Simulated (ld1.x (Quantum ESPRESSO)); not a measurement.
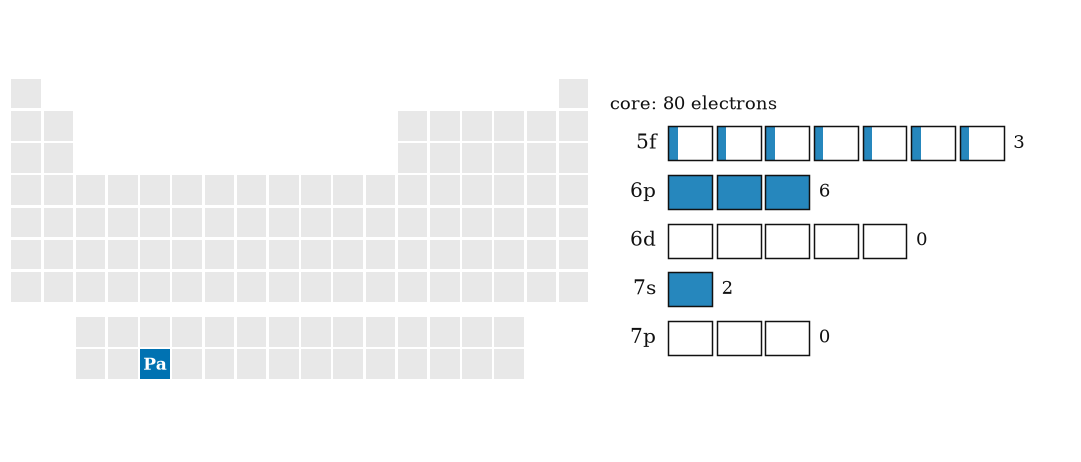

**Figure 1.** Left, the place of protactinium in the periodic table; right, the valence shells of the reference configuration: a box for each of the 2l + 1 orbitals, shaded by the share of the shell that is filled, with the electron count at the right.

Run report: Pa, pseudopotential generation (part 1 of 2)

- system: protactinium (Pa, Z = 91), core [Xe] 4f14 5d10 6s2, reference valence 5f3 6p6 6d0 7s2 7p0, valence charge 11.
- method: TM potential, PBEsol, scalar-relativistic, made with ld1.x (Quantum ESPRESSO) 7.5

The input:
```
 &input
   title='Pa', zed=91., rel=1, dft='PBESOL', iswitch=3,
   config='[Rn] 5f3 6d0 7s2 7p0',
   nld=4, rlderiv=5.45, eminld=-4.0, emaxld=5.0, deld=0.02
 /
 &inputp
   pseudotype=2, tm=.true., lloc=3,
   nlcc=.true.,
   file_pseudopw='Pa.UPF', file_wfcaegen='ae.wfc', file_wfcncgen='nc.wfc', file_beta='beta', file_chi='chi'
 /
4
7S  1  0   2.00   0.00  3.78  3.78  0.0
6P  2  1   6.00   0.00  2.52  2.52  0.0
6D  3  2   0.00   0.00  5.04  5.04  0.0
5F  4  3   3.00   0.00  1.50  1.50  0.0
 &test
   configts(1)='5f3 6p6 6d0 7s2 7p0'
 /
```

Input of the test run:
```
 &input
   title='Pa', zed=91., rel=1, dft='PBESOL', iswitch=2,
   config='[Rn] 5f3 6d0 7s2 7p0'
 /
 &test
   file_pseudo='Pa.UPF', nconf=8,
   configts(1)='5f3 6p6 6d0 7s2 7p0',
   configts(2)='5f2 6p6 6d1 7s2 7p0',
   configts(3)='5f2 6p6 6d1 7s1 7p0',
   configts(4)='5f2 6p6 6d1 7s0 7p0',
   configts(5)='5f2 6p6 6d0 7s2 7p1',
   configts(6)='5f3 6p6 6d0 7s1 7p0',
   configts(7)='5f2 6p6 6d1 7s0 7p1',
   configts(8)='5f2 6p6 6d0 7s0 7p0'
 /
```

Hardware: 1 CPU thread, shared host.

Launched with:
```bash
ld1.x < Pa.in > Pa.out
```

The program's output:
```
     Program LD1 v.7.5
     --------------------------- All-electron run ----------------------------

     Pa
     scalar relativistic calculation

     atomic number is 91.00
     dft =PBESOL   lsd =0 sic =0 latt =0  beta=0.20 tr2=1.0E-14
     Exchange-correlation= PBESOL
                           (   1   4  10   8   0   0   0)
     mesh =1291 r(mesh) = 100.90107 a.u. xmin = -7.00 dx = 0.01250
     1 Ry =  13.60569312 eV, c = 137.03599908

     n l     nl                  e(Ry)          e(Ha)          e(eV)
     1 0     1S 1( 2.00)     -8306.4439     -4153.2220   -113014.9271
     2 0     2S 1( 2.00)     -1546.3964      -773.1982    -21039.7955
     2 1     2P 1( 6.00)     -1288.7816      -644.3908    -17534.7664
     3 0     3S 1( 2.00)      -388.7023      -194.3512     -5288.5644
     3 1     3P 1( 6.00)      -317.0287      -158.5143     -4313.3950
     4 0     4S 1( 2.00)       -98.0766       -49.0383     -1334.3999
     4 1     4P 1( 6.00)       -74.6657       -37.3328     -1015.8784
     3 2     3D 1(10.00)      -253.9805      -126.9902     -3455.5801
     5 0     5S 1( 2.00)       -21.3986       -10.6993      -291.1429
     5 1     5P 1( 6.00)       -14.2166        -7.1083      -193.4262
     4 2     4D 1(10.00)       -50.8102       -25.4051      -691.3073
     6 0     6S 1( 2.00)        -3.1996        -1.5998       -43.5323
     5 2     5D 1(10.00)        -6.6025        -3.3013       -89.8320
     4 3     4F 1(14.00)       -25.3850       -12.6925      -345.3805
     6 1     6P 1( 6.00)        -1.5255        -0.7627       -20.7551
     5 3     5F 1( 3.00)        -0.0181        -0.0091        -0.2465
     6 2     6D 1( 0.00)        -0.1309        -0.0654        -1.7809
     7 0     7S 1( 2.00)        -0.2841        -0.1421        -3.8659
     7 1     7P 1( 0.00)        -0.0786        -0.0393        -1.0689

     final scf error:  1.5E-15 reached in  29 iterations

     Etot =  -54398.372308 Ry,  -27199.186154 Ha, -740127.560006 eV

     Ekin =   63763.925429 Ry,   31881.962714 Ha,  867552.401704 eV
     Encl = -137562.393085 Ry,  -68781.196543 Ha,-1871631.705585 eV
     Eh   =   20312.495198 Ry,   10156.247599 Ha,  276365.576223 eV
     Exc  =    -912.399849 Ry,    -456.199924 Ha,  -12413.832349 eV

     normalization and overlap integrals

     s(1S/1S) =  1.000000  <r> =   0.0139  <r2> =    0.0003  r(max) =   0.0082
     s(2S/2S) =  1.000000  <r> =   0.0582  <r2> =    0.0040  r(max) =   0.0492
     s(2P/2P) =  1.000000  <r> =   0.0541  <r2> =    0.0036  r(max) =   0.0419
     s(3S/3S) =  1.000000  <r> =   0.1502  <r2> =    0.0259  r(max) =   0.1390
     s(3P/3P) =  1.000000  <r> =   0.1543  <r2> =    0.0276  r(max) =   0.1407
     s(4S/4S) =  1.000000  <r> =   0.3259  <r2> =    0.1198  r(max) =   0.3093
     s(4P/4P) =  1.000000  <r> =   0.3507  <r2> =    0.1396  r(max) =   0.3293
     s(3D/3D) =  1.000000  <r> =   0.1403  <r2> =    0.0230  r(max) =   0.1152
     s(5S/5S) =  1.000000  <r> =   0.6819  <r2> =    0.5196  r(max) =   0.6467
     s(5P/5P) =  1.000000  <r> =   0.7686  <r2> =    0.6629  r(max) =   0.7147
     s(4D/4D) =  1.000000  <r> =   0.3643  <r2> =    0.1527  r(max) =   0.3334
     s(6S/6S) =  1.000000  <r> =   1.5212  <r2> =    2.5865  r(max) =   1.3863
     s(5D/5D) =  1.000000  <r> =   0.9092  <r2> =    0.9396  r(max) =   0.8201
     s(4F/4F) =  1.000000  <r> =   0.3623  <r2> =    0.1539  r(max) =   0.2906
     s(6P/6P) =  1.000000  <r> =   1.8942  <r2> =    4.0478  r(max) =   1.6722
     s(5F/5F) =  1.000002  <r> =   1.8647  <r2> =    5.0672  r(max) =   1.1350
     s(6D/6D) =  1.000000  <r> =   3.6306  <r2> =   16.0092  r(max) =   2.5900
     s(7S/7S) =  1.000000  <r> =   4.2657  <r2> =   20.5734  r(max) =   3.6753
     s(7P/7P) =  1.000000  <r> =   6.3762  <r2> =   46.8224  r(max) =   5.2155

     ------------------------ End of All-electron run ------------------------

     --------------------- Generating NC pseudopotential ---------------------

      Generating local pot.: lloc=3, matching radius rcloc =   1.5000

      Computing core charge for nlcc:

       r > 1.27 : true rho core
       r < 1.27 : rho core = a sin(br)/r    a=  13.67  b=   2.07

      Integrated core pseudo-charge :  11.79

      Wfc   7S  rcut= 3.816  Using Troullier-Martins method

      Wfc   6P  rcut= 2.495  Using Troullier-Martins method

      Wfc   6D  rcut= 5.024  Using Troullier-Martins method

     ------------------- End of pseudopotential generation -------------------

     --------------------------- All-electron run ----------------------------

     Pa
     scalar relativistic calculation

     atomic number is 91.00
     dft =PBESOL   lsd =0 sic =0 latt =0  beta=0.20 tr2=1.0E-14
     Exchange-correlation= PBESOL
                           (   1   4  10   8   0   0   0)
     mesh =1291 r(mesh) = 100.90107 a.u. xmin = -7.00 dx = 0.01250
     1 Ry =  13.60569312 eV, c = 137.03599908

     n l     nl                  e(Ry)          e(Ha)          e(eV)
     1 0     1S 1( 2.00)     -8306.4439     -4153.2220   -113014.9271
     2 0     2S 1( 2.00)     -1546.3964      -773.1982    -21039.7955
     2 1     2P 1( 6.00)     -1288.7816      -644.3908    -17534.7664
     3 0     3S 1( 2.00)      -388.7023      -194.3512     -5288.5644
     3 1     3P 1( 6.00)      -317.0287      -158.5143     -4313.3950
     4 0     4S 1( 2.00)       -98.0766       -49.0383     -1334.3999
     4 1     4P 1( 6.00)       -74.6657       -37.3328     -1015.8784
     3 2     3D 1(10.00)      -253.9805      -126.9902     -3455.5801
     5 0     5S 1( 2.00)       -21.3986       -10.6993      -291.1429
     5 1     5P 1( 6.00)       -14.2166        -7.1083      -193.4262
     4 2     4D 1(10.00)       -50.8102       -25.4051      -691.3073
     6 0     6S 1( 2.00)        -3.1996        -1.5998       -43.5323
     5 2     5D 1(10.00)        -6.6025        -3.3013       -89.8320
     4 3     4F 1(14.00)       -25.3850       -12.6925      -345.3805
     6 1     6P 1( 6.00)        -1.5255        -0.7627       -20.7551
     5 3     5F 1( 3.00)        -0.0181        -0.0091        -0.2465
     6 2     6D 1( 0.00)        -0.1309        -0.0654        -1.7809
     7 0     7S 1( 2.00)        -0.2841        -0.1421        -3.8659
     7 1     7P 1( 0.00)        -0.0786        -0.0393        -1.0689

     final scf error:  1.5E-15 reached in  29 iterations

     Etot =  -54398.372308 Ry,  -27199.186154 Ha, -740127.560006 eV

     Ekin =   63763.925429 Ry,   31881.962714 Ha,  867552.401704 eV
     Encl = -137562.393085 Ry,  -68781.196543 Ha,-1871631.705585 eV
     Eh   =   20312.495198 Ry,   10156.247599 Ha,  276365.576223 eV
     Exc  =    -912.399849 Ry,    -456.199924 Ha,  -12413.832349 eV

     normalization and overlap integrals

     s(1S/1S) =  1.000000  <r> =   0.0139  <r2> =    0.0003  r(max) =   0.0082
     s(2S/2S) =  1.000000  <r> =   0.0582  <r2> =    0.0040  r(max) =   0.0492
     s(2P/2P) =  1.000000  <r> =   0.0541  <r2> =    0.0036  r(max) =   0.0419
     s(3S/3S) =  1.000000  <r> =   0.1502  <r2> =    0.0259  r(max) =   0.1390
     s(3P/3P) =  1.000000  <r> =   0.1543  <r2> =    0.0276  r(max) =   0.1407
     s(4S/4S) =  1.000000  <r> =   0.3259  <r2> =    0.1198  r(max) =   0.3093
     s(4P/4P) =  1.000000  <r> =   0.3507  <r2> =    0.1396  r(max) =   0.3293
     s(3D/3D) =  1.000000  <r> =   0.1403  <r2> =    0.0230  r(max) =   0.1152
     s(5S/5S) =  1.000000  <r> =   0.6819  <r2> =    0.5196  r(max) =   0.6467
     s(5P/5P) =  1.000000  <r> =   0.7686  <r2> =    0.6629  r(max) =   0.7147
     s(4D/4D) =  1.000000  <r> =   0.3643  <r2> =    0.1527  r(max) =   0.3334
     s(6S/6S) =  1.000000  <r> =   1.5212  <r2> =    2.5865  r(max) =   1.3863
     s(5D/5D) =  1.000000  <r> =   0.9092  <r2> =    0.9396  r(max) =   0.8201
     s(4F/4F) =  1.000000  <r> =   0.3623  <r2> =    0.1539  r(max) =   0.2906
     s(6P/6P) =  1.000000  <r> =   1.8942  <r2> =    4.0478  r(max) =   1.6722
     s(5F/5F) =  1.000002  <r> =   1.8647  <r2> =    5.0672  r(max) =   1.1350
     s(6D/6D) =  1.000000  <r> =   3.6306  <r2> =   16.0092  r(max) =   2.5900
     s(7S/7S) =  1.000000  <r> =   4.2657  <r2> =   20.5734  r(max) =   3.6753
     s(7P/7P) =  1.000000  <r> =   6.3762  <r2> =   46.8224  r(max) =   5.2155

     ------------------------ End of All-electron run ------------------------

     Computing logarithmic derivative in   5.44888

       Warning: n=3, l=1 expected 1 nodes, found 2
       Setting wfc to zero for this iteration
       (This warning will only be printed once per wavefunction)

     Computing logarithmic derivative in   5.44888
     Computing the partial wave expansion
     R is outside the sphere for l=    0 j= 0.00
     R is outside the sphere for l=    1 j= 0.00
     R is outside the sphere for l=    2 j= 0.00
       no projector for channel:   3

     ---------------------- Testing the pseudopotential ----------------------

     Pa
     scalar relativistic calculation

     atomic number is 91.00   valence charge is 11.00
     dft =PBESOL   lsd =0 sic =0 latt =0  beta=0.20 tr2=1.0E-14
     mesh =1291 r(mesh) = 100.90107 xmin = -7.00 dx = 0.01250

     n l     nl             e AE (Ry)        e PS (Ry)    De AE-PS (Ry)
     4 3     5F   1( 3.00)       -0.01812       -0.01809       -0.00003
     2 1     6P   1( 6.00)       -1.52547       -1.52547        0.00000
     3 2     6D   1( 0.00)       -0.13089       -0.13089       -0.00000
     1 0     7S   1( 2.00)       -0.28414       -0.28414        0.00000
     3 1     7P   1( 0.00)       -0.07856       -0.07856        0.00000

     eps = 5.4E-15  iter = 12

     Etot =  -54398.372308 Ry,  -27199.186154 Ha, -740127.560006 eV
     Etotps =   -75.310660 Ry,     -37.655330 Ha,   -1024.653724 eV

     Ekin =      35.819618 Ry,      17.909809 Ha,     487.350727 eV
     Encl =    -144.484919 Ry,     -72.242460 Ha,   -1965.817471 eV
     Ehrt =      49.288094 Ry,      24.644047 Ha,     670.598681 eV
     Ecxc =     -29.181845 Ry,     -14.590923 Ha,    -397.039230 eV
     (Ecc =     -17.736531 Ry,      -8.868265 Ha,    -241.317794 eV)
     Epseu=      13.248393 Ry,       6.624196 Ha,     180.253569 eV

     ---------------------- End of pseudopotential test ----------------------
```

Output of the test run (extracts):
```
     ---------------------- Testing the pseudopotential ----------------------

     Pa
     scalar relativistic calculation

     atomic number is 91.00   valence charge is 11.00
     dft =PBESOL   lsd =0 sic =0 latt =0  beta=0.20 tr2=1.0E-14
     mesh =1291 r(mesh) = 100.90107 xmin = -7.00 dx = 0.01250

     n l     nl             e AE (Ry)        e PS (Ry)    De AE-PS (Ry)
     4 3     5F   1( 3.00)       -0.01812       -0.01809       -0.00003
     2 1     6P   1( 6.00)       -1.52547       -1.52547        0.00000
     3 2     6D   1( 0.00)       -0.13089       -0.13089       -0.00000
     1 0     7S   1( 2.00)       -0.28414       -0.28414        0.00000
     3 1     7P   1( 0.00)       -0.07856       -0.07856        0.00000

     eps = 4.7E-15  iter = 12

     Etot =  -54398.372307 Ry,  -27199.186154 Ha, -740127.560004 eV
     Etotps =   -75.310660 Ry,     -37.655330 Ha,   -1024.653726 eV

     Ekin =      35.819618 Ry,      17.909809 Ha,     487.350725 eV
     Encl =    -144.484919 Ry,     -72.242460 Ha,   -1965.817471 eV
     Ehrt =      49.288094 Ry,      24.644047 Ha,     670.598682 eV
     Ecxc =     -29.181845 Ry,     -14.590923 Ha,    -397.039230 eV
     (Ecc =     -17.736531 Ry,      -8.868265 Ha,    -241.317794 eV)
     Epseu=      13.248393 Ry,       6.624196 Ha,     180.253569 eV

     ---------------------- End of pseudopotential test ----------------------

     ---------------------- Testing the pseudopotential ----------------------

     Pa
     scalar relativistic calculation

     atomic number is 91.00   valence charge is 11.00
     dft =PBESOL   lsd =0 sic =0 latt =0  beta=0.20 tr2=1.0E-14
     mesh =1291 r(mesh) = 100.90107 xmin = -7.00 dx = 0.01250

     n l     nl             e AE (Ry)        e PS (Ry)    De AE-PS (Ry)
     4 3     5F   1( 2.00)       -0.17435       -0.71400        0.53965  !
     2 1     6P   1( 6.00)       -1.64752       -2.17999        0.53248  !
     3 2     6D   1( 1.00)       -0.17537       -0.17537        0.00000
     1 0     7S   1( 2.00)       -0.30823       -0.71267        0.40444  !
     3 1     7P   1( 0.00)       -0.08391       -0.08391        0.00000

     eps = 6.4E-15  iter = 28

     Etot =  -54398.430886 Ry,  -27199.215443 Ha, -740128.357012 eV
     Etotps =   -75.144640 Ry,     -37.572320 Ha,   -1022.394905 eV
     dEtot_ae =      -0.058579 Ry
     dEtot_ps =       0.166020 Ry,   Delta E=      -0.224599 Ry

     Ekin =      30.432693 Ry,      15.216347 Ha,     414.057884 eV
     Encl =    -134.208755 Ry,     -67.104377 Ha,   -1826.003128 eV
     Ehrt =      42.650259 Ry,      21.325130 Ha,     580.286342 eV
     Ecxc =     -28.371703 Ry,     -14.185851 Ha,    -386.016680 eV
     (Ecc =     -17.736531 Ry,      -8.868265 Ha,    -241.317794 eV)
     Epseu=      14.352865 Ry,       7.176433 Ha,     195.280678 eV

     ---------------------- End of pseudopotential test ----------------------

     ---------------------- Testing the pseudopotential ----------------------

     Pa
     scalar relativistic calculation

     atomic number is 91.00   valence charge is 11.00
     dft =PBESOL   lsd =0 sic =0 latt =0  beta=0.20 tr2=1.0E-14
     mesh =1291 r(mesh) = 100.90107 xmin = -7.00 dx = 0.01250

     n l     nl             e AE (Ry)        e PS (Ry)    De AE-PS (Ry)
     4 3     5F   1( 2.00)       -0.60999       -1.22156        0.61158  !
     2 1     6P   1( 6.00)       -2.08670       -2.69104        0.60434  !
     3 2     6D   1( 1.00)       -0.57653       -0.57653        0.00000
     1 0     7S   1( 1.00)       -0.67310       -1.12504        0.45194  !
     3 1     7P   1( 0.00)       -0.38654       -0.38654        0.00000

     eps = 2.8E-15  iter = 23

     Etot =  -54397.943764 Ry,  -27198.971882 Ha, -740121.729375 eV
     Etotps =   -74.629048 Ry,     -37.314524 Ha,   -1015.379920 eV
     dEtot_ae =       0.428543 Ry
     dEtot_ps =       0.681612 Ry,   Delta E=      -0.253069 Ry

     Ekin =      30.200307 Ry,      15.100154 Ha,     410.896110 eV
     Encl =    -128.741647 Ry,     -64.370824 Ha,   -1751.619342 eV
     Ehrt =      37.833394 Ry,      18.916697 Ha,     514.749547 eV
     Ecxc =     -28.034644 Ry,     -14.017322 Ha,    -381.430759 eV
     (Ecc =     -17.736531 Ry,      -8.868265 Ha,    -241.317794 eV)
     Epseu=      14.113542 Ry,       7.056771 Ha,     192.024524 eV

     ---------------------- End of pseudopotential test ----------------------

     ---------------------- Testing the pseudopotential ----------------------

     Pa
     scalar relativistic calculation

     atomic number is 91.00   valence charge is 11.00
     dft =PBESOL   lsd =0 sic =0 latt =0  beta=0.20 tr2=1.0E-14
     mesh =1291 r(mesh) = 100.90107 xmin = -7.00 dx = 0.01250

     n l     nl             e AE (Ry)        e PS (Ry)    De AE-PS (Ry)
     4 3     5F   1( 2.00)       -1.10992       -1.78267        0.67275  !
     2 1     6P   1( 6.00)       -2.58885       -3.25344        0.66459  !
     3 2     6D   1( 1.00)       -1.02719       -1.13849        0.11130  !
     1 0     7S   1( 0.00)       -1.06861       -1.38919        0.32058  !
     3 1     7P   1( 0.00)       -0.72292       -0.72292        0.00000

     eps = 7.3E-15  iter = 35

     Etot =  -54397.075602 Ry,  -27198.537801 Ha, -740109.917429 eV
     Etotps =   -73.847951 Ry,     -36.923975 Ha,   -1004.752558 eV
     dEtot_ae =       1.296705 Ry
     dEtot_ps =       1.462709 Ry,   Delta E=      -0.166003 Ry

     Ekin =      29.858521 Ry,      14.929261 Ha,     406.245875 eV
     Encl =    -122.709004 Ry,     -61.354502 Ha,   -1669.541047 eV
     Ehrt =      33.004492 Ry,      16.502246 Ha,     449.048991 eV
     Ecxc =     -27.696683 Ry,     -13.848341 Ha,    -376.832567 eV
     (Ecc =     -17.736531 Ry,      -8.868265 Ha,    -241.317794 eV)
     Epseu=      13.694722 Ry,       6.847361 Ha,     186.326190 eV

     ---------------------- End of pseudopotential test ----------------------

     ---------------------- Testing the pseudopotential ----------------------

     Pa
     scalar relativistic calculation

     atomic number is 91.00   valence charge is 11.00
     dft =PBESOL   lsd =0 sic =0 latt =0  beta=0.20 tr2=1.0E-14
     mesh =1291 r(mesh) = 100.90107 xmin = -7.00 dx = 0.01250

     n l     nl             e AE (Ry)        e PS (Ry)    De AE-PS (Ry)
     4 3     5F   1( 2.00)       -0.34393       -0.71400        0.37006  !
     2 1     6P   1( 6.00)       -1.81687       -2.17999        0.36312  !
     3 2     6D   1( 0.00)       -0.29366       -0.29366        0.00000
     1 0     7S   1( 2.00)       -0.39701       -0.71267        0.31566  !
     3 1     7P   1( 1.00)       -0.14385       -0.14385        0.00000

     eps = 3.0E-15  iter = 31

     Etot =  -54398.310966 Ry,  -27199.155483 Ha, -740126.725409 eV
     Etotps =   -75.113115 Ry,     -37.556557 Ha,   -1021.965988 eV
     dEtot_ae =       0.061342 Ry
     dEtot_ps =       0.197545 Ry,   Delta E=      -0.136203 Ry

     Ekin =      30.464218 Ry,      15.232109 Ha,     414.486803 eV
     Encl =    -134.208753 Ry,     -67.104377 Ha,   -1826.003109 eV
     Ehrt =      42.650259 Ry,      21.325129 Ha,     580.286330 eV
     Ecxc =     -28.371703 Ry,     -14.185851 Ha,    -386.016678 eV
     (Ecc =     -17.736531 Ry,      -8.868265 Ha,    -241.317794 eV)
     Epseu=      14.352864 Ry,       7.176432 Ha,     195.280666 eV

     ---------------------- End of pseudopotential test ----------------------
```

(Continued in part 2.) Outcome of the run: generated, with a ghost state; ld1.x warns of wrong node counts.

Run time: the run behind this needed 4.3 s of wall time on one thread (processor not recorded).
